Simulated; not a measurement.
Al (Fm-3m, No. 225): the input geometry of a calculation.

```cif
data_structure
_symmetry_space_group_name_H-M 'Fm-3m'
_symmetry_Int_Tables_number 225
_cell_length_a 4.0500
_cell_length_b 4.0500
_cell_length_c 4.0500
_cell_angle_alpha 90.000
_cell_angle_beta 90.000
_cell_angle_gamma 90.000
_cell_volume 66.43
loop_
_atom_site_label
_atom_site_type_symbol
_atom_site_symmetry_multiplicity
_atom_site_Wyckoff_symbol
_atom_site_fract_x
_atom_site_fract_y
_atom_site_fract_z
_atom_site_occupancy
Al1 Al 4 a 0.00000 0.00000 0.00000 1
```

**What will a projected-potential map along [111] show? Computed as the sum of neutral-atom potentials (tabulated electron scattering factors, B = 0.3 Å²) projected along the beam and smoothed by 0.25 Å; brighter is more positive. The display is stretched by a gamma of 0.6; percentages refer to the linear signal.**

The columns repeat on a hexagonal net with a repeat of 1.65 Å (plane group p6mm). All columns are alike (Al). The shortest distance between visible columns is 1.65 Å in projection. Along the beam the structure repeats every 7.01 Å (by the cell; the image doesn't show it).

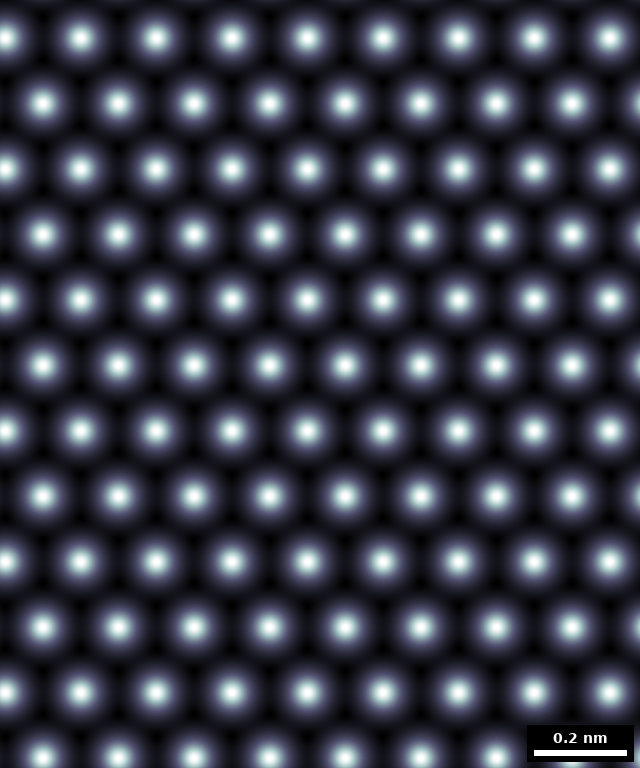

The simulated image.

**What mean inner potential do neutral atoms give for this crystal?**

About 17 V (the sum of the forward scattering factors over the cell volume; bonding usually lowers the true value).

Timing: the PBE single point behind this took 0.21 s on 4 threads (processor not recorded). The program was a development build.
